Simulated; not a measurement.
**C2H5AlO: density, localisation and related maps**

The calculation's input:

```
crystal:
  periodic: [false, false, false]
  atoms:
    - { symbol: C, position_ang: [-0.2118, 0.8291, -0.6622] }
    - { symbol: O, position_ang: [0.9358, 0.1591, -0.8314] }
    - { symbol: C, position_ang: [0.6807, -0.8767, 0.071] }
    - { symbol: Al, position_ang: [-0.9855, -0.2731, 0.7016] }
    - { symbol: H, position_ang: [-0.839, 0.8673, -1.638] }
    - { symbol: H, position_ang: [-0.0627, 1.9192, -0.3093] }
    - { symbol: H, position_ang: [-1.86267, -1.47315, 1.10415] }
    - { symbol: H, position_ang: [0.7156, -1.8405, -0.4438] }
    - { symbol: H, position_ang: [-1.6477, 0.0331, 2.1996] }
basis:
  gaussian: { orbitals: "6-31G*" }
hamiltonian:
  xc: pbe
relax:
  f_tol: 0.02
  max_steps: 50
output:
  orbitals: {}
```

Launched as:

```sh
dft run input.yaml --threads 1 --pin off --max-ram 2048MiB --backend cpu --events-out ev --progress --plain --runs-dir out
```

The fields are those of the relaxed geometry.

Level of theory: RKS PBE/6-31G*.

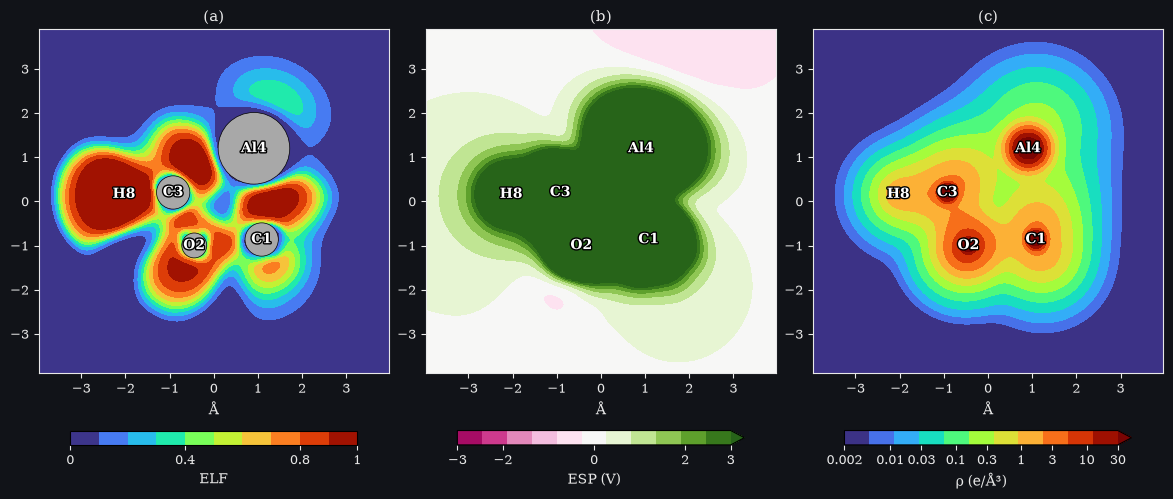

Figure 1. (a) ELF; (b) electrostatic potential; (c) total electron density on the plane of atoms C1, O2 and C3. Grey discs cover the atomic cores in the ELF map.

### Describe what can be read from this map.

- The section cuts through C, O, Al and H sites.
- C–O (1.29 Å): the density is about 2.8 e/Å³ at the midpoint; the ELF peaks at about 0.90 between the atoms: a polar covalent bond.
- C–Al (2.07 Å): ρ at the midpoint is about 0.59 e/Å³; the ELF peaks at about 0.95 between the atoms; a shared but strongly polarised pair.
- C–H (1.11 Å): ρ is about 2 e/Å³ halfway; the ELF climbs to about 1 towards the hydrogen, as it does in any bond to H; a covalent bond by its length.
- The ELF also peaks beside O2, away from the bonds: lone-pair regions.
- In this plane, outside the dense part of the molecule, the potential is most negative (−0.6 V) near H7 and H9, which lies off the plane.

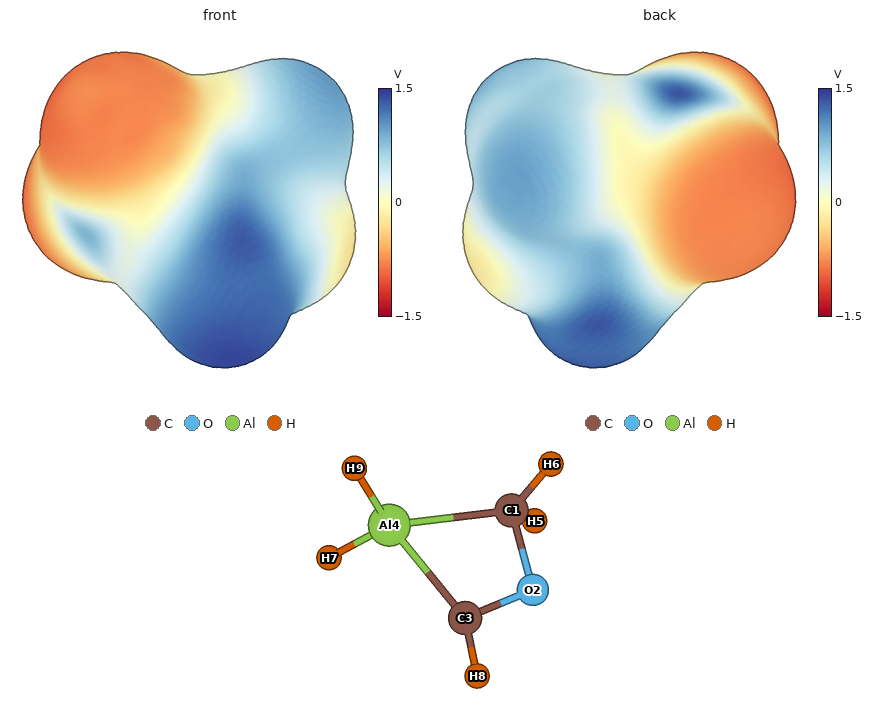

Figure 2. The molecular electrostatic potential painted on the density surface at 0.002 e/bohr³, seen from the front and from behind; the colour scale runs from red (negative) to blue (positive). The bare structure is drawn below in the same view.

### Describe the electrostatic potential map.

The most negative region (about −0.9 V) lies over H7 and H9, the most positive (about +1.4 V) over H8.

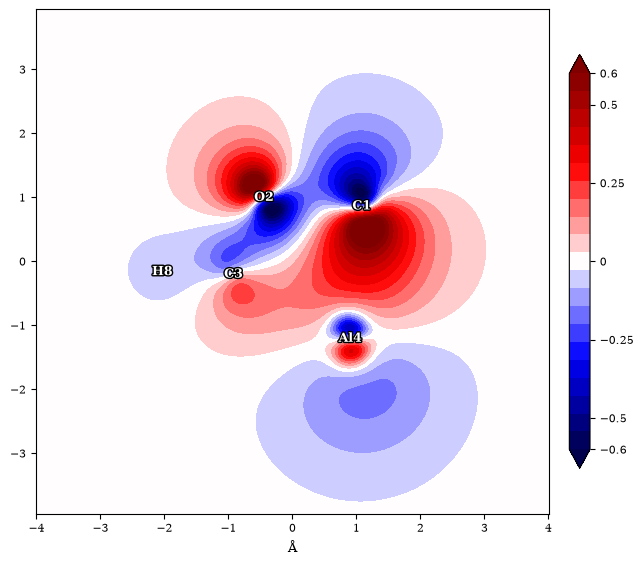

Figure 3. The HOMO on the plane of atoms C1, Al4 and C3 (values in Å⁻³ᐟ²; the overall sign is arbitrary).

### Describe this orbital and give its energy.

Its weight (Hirshfeld) is mainly on C1 (about 35 %), Al4 (about 25 %), O2 (about 15 %), H7 (about 10 %) and H9 (about 10 %). Its energy is −6.33 eV.

Timing: the PBE/6-31G* relaxation behind this (9 atoms in its input) needed 34 s of wall time on one thread (processor not recorded). The program was a development build.
